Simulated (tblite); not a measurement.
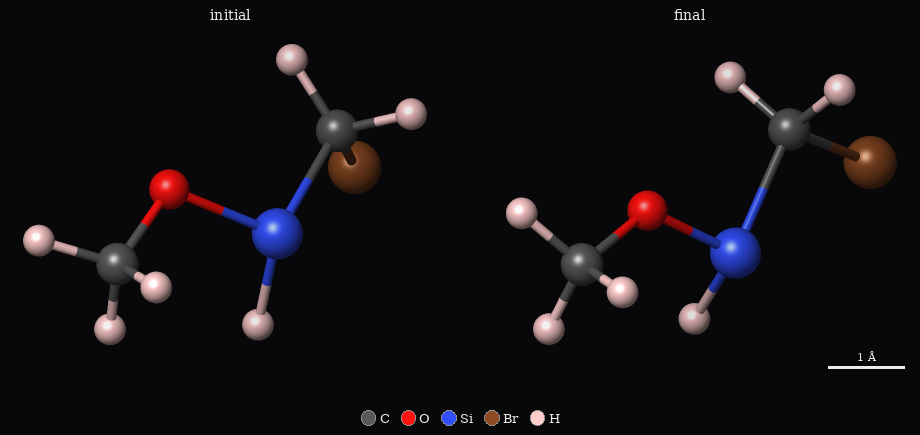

The structure of C₂H₆BrOSi (multiplicity 2) before (left) and after (right) a relaxation, at one scale.

Style: ball-and-stick. Shown from a free direction.

All numbers below come from tblite, GFN2-xTB geometry optimisation, gas phase. 

Summarise the run.

Answer. The energy falls by 11.3 kcal/mol in 82 geometry steps. The largest move after the best rigid fit is that of the Br atom, 0.80 Å. By element the largest moves are Br 0.80 Å, H 0.60 Å, O 0.37 Å, Si 0.37 Å, C 0.12 Å. Near-neighbour distances that change, for instance: O–Si 1.724 → 1.629 Å, C–H 1.132 → 1.087 Å, C–Si 1.858 → 1.903 Å, Br–C 1.907 → 1.948 Å. Among the angles between lasting bonds that change: C–O–Si 112.9° → 129.0°, Si–C–H 104.9° → 114.4°, O–Si–C 110.1° → 100.9°. Among other motions, groups turn about C–Si by about 45°. Cost: 0.46 s on 1 thread of Arm Neoverse V1, with other jobs on the host.
